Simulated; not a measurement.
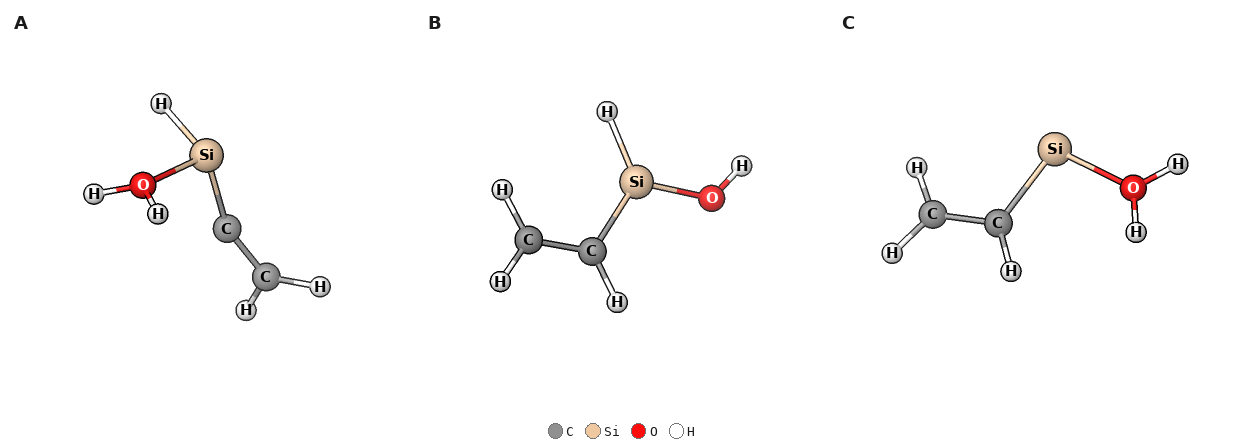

3 stationary structures of one formula. Charge +1, singlet. Geometries: PBE-D4/def2-SVP. Electronic energies: PBE-D4/def2-SVP, without zero-point energy. No frequency run is at hand to confirm each as a minimum. Each is one conformer, not always the lowest.

### Which structure is the most stable?

B is lowest; C lies 0.922 eV above it, A lies 2.128 eV above it.

Cost: 3 timed runs behind this (inputs of 9 atoms) took 32 to 37 s of wall time each, on 2 threads of virtual AMD Turin. The hosts were shared with other jobs. The program was a development build.
